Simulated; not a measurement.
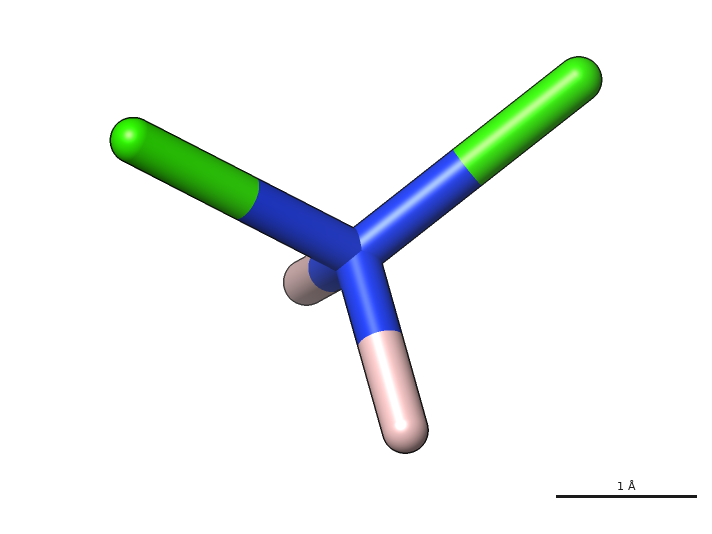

Colours: silicon blue, chlorine green, hydrogen pink.

Computed geometry: PBE0-D4/def2-TZVP optimisation.

Identify the structure.

The molecule is Cl₂H₂Si. The point group is C2v. Coordination: 1 Si tetrahedral.

Cost: the PBE0-D4/def2-TZVP relaxation behind this (5 atoms in its input) took 5.5 s (wall time) on 2 threads of Arm Neoverse V1. The host was shared, so the time is rough. The program was a development build.
